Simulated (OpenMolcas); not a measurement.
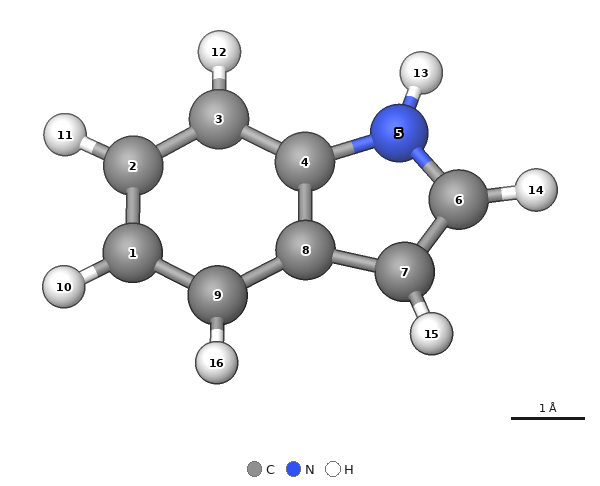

Figure 1. The input geometry (ball-and-stick view, seen at a tilt; atoms are numbered from 1 in the order of the input).

C$_{8}$H$_{7}$N: single-point calculation (part 1 of 2)

C$_{8}$H$_{7}$N (indole), SMILES c1ccc2[nH]ccc2c1, computed with CASPT2/ANO-S-VDZ (OpenMolcas 26.06).

The geometry comes from this level: GFN2-xTB.

Input:
```
* C8H7N CASPT2

&GATEWAY
 Coord = geom.xyz
 Basis = ANO-S-VDZ
 Group = NoSym
 RICD

&SEWARD

&RASSCF
 FileOrb = $CurrDir/step2.RasOrb
 Spin = 1
 Nactel = 8 0 0
 Inactive = 27
 Ras2 = 8
 OrbListing = Nothing
 OrbAppear = Compact

&CASPT2
 Imaginary = 0.2
```

File geom.xyz:
```
16

C      0.420800    -1.409750     1.618420
C      1.509650    -1.388160     0.741710
C      1.514160    -0.580720    -0.375170
C      0.395660     0.211690    -0.599080
N      0.117840     1.094660    -1.602350
C     -1.119740     1.637220    -1.388100
C     -1.662630     1.119730    -0.253390
C     -0.715320     0.200880     0.279610
C     -0.690300    -0.627010     1.402040
H      0.459680    -2.058700     2.481380
H      2.362450    -2.018320     0.947050
H      2.355600    -0.563430    -1.052880
H      0.725420     1.313360    -2.373280
H     -1.523180     2.360360    -2.071370
H     -2.621260     1.357850     0.162760
H     -1.528830    -0.649660     2.082650
```

Run as:
```bash
export MOLCAS_MEM=1860
pymolcas step3.inp > step3.log
```

What the program printed:
```
--- Start Module: gateway ---

                                              &GATEWAY

                       available to each process: 1.9 GB of memory, 1 thread

++    Symmetry information:
      ---------------------

                    Character Table for C1

                             E
                    a        1  x, y, xy, Rz, z, xz, Ry, yz, Rx, I
--

++    Basis set information:
      ----------------------

      Basis set label: C.ANO-S...3S2P.

      Electronic valence basis set:
      ------------------
      Associated Effective Charge   6.000000 au
      Associated Actual Charge      6.000000 au
      Nuclear Model: Point charge

      Shell  nPrim  nBasis  Cartesian Spherical Contaminant
         s      10       3        X
         p       6       2        X

      Basis set label: N.ANO-S...3S2P.

      Electronic valence basis set:
      ------------------
      Associated Effective Charge   7.000000 au
      Associated Actual Charge      7.000000 au
      Nuclear Model: Point charge

      Shell  nPrim  nBasis  Cartesian Spherical Contaminant
         s      10       3        X
         p       6       2        X

      Basis set label: C.ANO-S...3S2P.

      Electronic valence basis set:
      ------------------
      Associated Effective Charge   6.000000 au
      Associated Actual Charge      6.000000 au
      Nuclear Model: Point charge

      Shell  nPrim  nBasis  Cartesian Spherical Contaminant
         s      10       3        X
         p       6       2        X

      Basis set label: H.ANO-S...2S.

      Electronic valence basis set:
      ------------------
      Associated Effective Charge   1.000000 au
      Associated Actual Charge      1.000000 au
      Nuclear Model: Point charge

      Shell  nPrim  nBasis  Cartesian Spherical Contaminant
         s       7       2        X
--

++    Molecular structure info:
      -------------------------

                    ************************************************
                    **** Cartesian Coordinates / bohr, angstrom ****
                    ************************************************

     Center  Label                x              y              z                     x              y              z
        1      C1               0.795197      -2.664041       3.058371              0.420800      -1.409750       1.618420
        2      C2               2.852825      -2.623242       1.401629              1.509650      -1.388160       0.741710
        3      C3               2.861348      -1.097402      -0.708969              1.514160      -0.580720      -0.375170
        4      C4               0.747689       0.400036      -1.132097              0.395660       0.211690      -0.599080
        5      N5               0.222685       2.068608      -3.028003              0.117840       1.094660      -1.602350
        6      C6              -2.116002       3.093897      -2.623129             -1.119740       1.637220      -1.388100
        7      C7              -3.141915       2.115983      -0.478838             -1.662630       1.119730      -0.253390
        8      C8              -1.351759       0.379608       0.528386             -0.715320       0.200880       0.279610
        9      C9              -1.304478      -1.184877       2.649472             -0.690300      -0.627010       1.402040
       10      H10              0.868669      -3.890379       4.689129              0.459680      -2.058700       2.481380
       11      H11              4.464383      -3.814072       1.789665              2.362450      -2.018320       0.947050
       12      H12              4.451439      -1.064728      -1.989655              2.355600      -0.563430      -1.052880
       13      H13              1.370845       2.481891      -4.484849              0.725420       1.313360      -2.373280
       14      H14             -2.878393       4.460434      -3.914322             -1.523180       2.360360      -2.071370
       15      H15             -4.953464       2.565965       0.307572             -2.621260       1.357850       0.162760
       16      H16             -2.889070      -1.227679       3.935638             -1.528830      -0.649660       2.082650

                    *************************************************
                    **** InterNuclear Distances / bohr, angstrom ****
                    *************************************************

     Atom centers         bohr        angstrom
   13 H13       5 N5      1.900388        1.005642
   15 H15       7 C7      2.025495        1.071846
   14 H14       6 C6      2.028754        1.073570
   11 H11       2 C2      2.041021        1.080062
   16 H16       9 C9      2.041320        1.080220
   10 H10       1 C1      2.041733        1.080439
   12 H12       3 C3      2.041963        1.080561
    7 C7        6 C6      2.570369        1.360181
    5 N5        4 C4      2.579577        1.365053
    6 C6        5 N5      2.585459        1.368166
    9 C9        1 C1      2.600723        1.376243
    3 C3        2 C2      2.604397        1.378187
    4 C4        3 C3      2.624673        1.388917
    9 C9        8 C8      2.636068        1.394947
    2 C2        1 C1      2.642024        1.398099
    8 C8        4 C4      2.676809        1.416506
    8 C8        7 C7      2.689639        1.423296
   13 H13       4 C4      3.995421        2.114286
   13 H13       6 C6      3.999832        2.116620
   14 H14       5 N5      4.015356        2.124835
   11 H11       3 C3      4.024076        2.129450
   10 H10       9 C9      4.025234        2.130062
   10 H10       2 C2      4.043534        2.139746
   11 H11       1 C1      4.049088        2.142685
   16 H16       1 C1      4.050501        2.143433
   12 H12       2 C2      4.060214        2.148573
   16 H16       8 C8      4.068914        2.153177
   12 H12       4 C4      4.074151        2.155948
   15 H15       6 C6      4.113260        2.176643
   14 H14       7 C7      4.167547        2.205371
    6 C6        4 C4      4.204853        2.225112
   15 H15       8 C8      4.219146        2.232676
    7 C7        5 N5      4.221495        2.233919
    8 C8        6 C6      4.228887        2.237830
    8 C8        5 N5      4.240224        2.243830
    7 C7        4 C4      4.301191        2.276092
    4 C4        2 C2      4.471194        2.366054
    8 C8        1 C1      4.502670        2.382711
    9 C9        2 C2      4.572655        2.419745
    3 C3        1 C1      4.573421        2.420150
    9 C9        4 C4      4.585150        2.426357
   11 H11      10 H10     4.619726        2.444654
    8 C8        3 C3      4.632804        2.451574
   16 H16      10 H10     4.666725        2.469525
   12 H12      11 H11     4.673577        2.473150
   14 H14      13 H13     4.721881        2.498712
    5 N5        3 C3      4.729067        2.502514
    9 C9        7 C7      4.904913        2.595568
   15 H15      14 H14     5.071422        2.683681
    4 C4        1 C1      5.191421        2.747181
    8 C8        2 C2      5.240056        2.772918
   13 H13      12 H12     5.319263        2.814833
    9 C9        3 C3      5.351717        2.832007
   12 H12       5 N5      5.364543        2.838794
   13 H13       3 C3      5.412043        2.863930
   16 H16       7 C7      5.543610        2.933552
   16 H16      15 H15     5.640596        2.984875
--

            Nuclear Potential Energy            403.23473580 au

--- Stop Module: gateway /rc=_RC_ALL_IS_WELL_ ---

--- Start Module: seward ---

                                              &SEWARD

                       available to each process: 1.9 GB of memory, 1 thread

               SEWARD will generate:
                  Multipole Moment integrals up to order  2
                  Kinetic Energy integrals
                  Nuclear Attraction integrals (point charge)
                  One-Electron Hamiltonian integrals
                  Velocity integrals
                  Orbital angular momentum around ( -0.0370   0.0813  -0.0831 )
                  Velocity quadrupole around ( -0.0370   0.0813  -0.0831 )
                  RI decomposed two-electron repulsion integrals stored Cholesky style
                   - acCD auxiliary basis
                   - CD Threshold:   1.00E-04

                   Integrals are discarded if absolute value <: 1.00E-14
                   Integral cutoff threshold is set to       <: 1.00E-16

            Nuclear Potential Energy            403.23473580 au

      Basis set specifications :
      Symmetry species         a
      Basis functions           95

--- Stop Module: seward /rc=_RC_ALL_IS_WELL_ ---
--- Module seward spent 1 second ---

--- Start Module: rasscf ---

                                              &RASSCF

                       available to each process: 1.9 GB of memory, 1 thread

      Header of the ONEINT file:
      --------------------------

      OrdInt status: non-squared

      Cartesian coordinates in angstrom:
      -----------------------------------------------------
      No.  Label        X            Y            Z
      -----------------------------------------------------
       1   C1         0.42080000  -1.40975000   1.61842000
       2   C2         1.50965000  -1.38816000   0.74171000
       3   C3         1.51416000  -0.58072000  -0.37517000
       4   C4         0.39566000   0.21169000  -0.59908000
       5   N5         0.11784000   1.09466000  -1.60235000
       6   C6        -1.11974000   1.63722000  -1.38810000
       7   C7        -1.66263000   1.11973000  -0.25339000
       8   C8        -0.71532000   0.20088000   0.27961000
       9   C9        -0.69030000  -0.62701000   1.40204000
      10   H10        0.45968000  -2.05870000   2.48138000
      11   H11        2.36245000  -2.01832000   0.94705000
      12   H12        2.35560000  -0.56343000  -1.05288000
      13   H13        0.72542000   1.31336000  -2.37328000
      14   H14       -1.52318000   2.36036000  -2.07137000
      15   H15       -2.62126000   1.35785000   0.16276000
      16   H16       -1.52883000  -0.64966000   2.08265000
      -----------------------------------------------------
      Nuclear repulsion energy =  403.23473580

++    Wave function specifications:
      -----------------------------

      Number of closed shell electrons          54
      Number of electrons in active shells       8
      Max number of holes in RAS1 space          0
      Max nr of electrons in RAS3 space          0
      Number of inactive orbitals               27
      Number of active orbitals                  8
      Number of secondary orbitals              60
      Spin quantum number                      0.0
      State symmetry                             1
--

++    Orbital specifications:
      -----------------------

      Symmetry species                           1
                                                 a
      Frozen orbitals                            0
      Inactive orbitals                         27
      Active orbitals                            8
      RAS1 orbitals                              0
      RAS2 orbitals                              8
      RAS3 orbitals                              0
      Secondary orbitals                        60
      Deleted orbitals                           0
      Number of basis functions                 95
--

++    CI expansion specifications:
      ----------------------------

      Number of CSFs                          1764
      Number of spin combinations             2485
      Number of determinants                  4900
      Number of root(s) required                 1
      Root chosen for geometry opt.              1
      CI root used                               1

      highest root included in the CI            1
      max. size of the explicit Hamiltonian    200
--

++    Optimization specifications:
      ----------------------------

      RASSCF algorithm: LK RI/DF
      Maximum number of macro iterations       200
      Maximum number of SX iterations          100
      Threshold for RASSCF energy            1.000E-08
      Threshold for max MO rotation          1.000E-01
      Threshold for max BLB element          1.000E-04
      Level shift parameter                  5.000E-01
      Make Quasi-Newton update
--

      The MO-coefficients are taken from the file:
      step2.RasOrb
      Title: RASSCF average (pseudo-natural) orbitals

      Total molecular charge    0.00
```

The OpenMolcas run behind this (16 atoms in its input) took 9 s of wall time on one thread of Arm Neoverse V1. The host was shared with other jobs, which can slow a run.
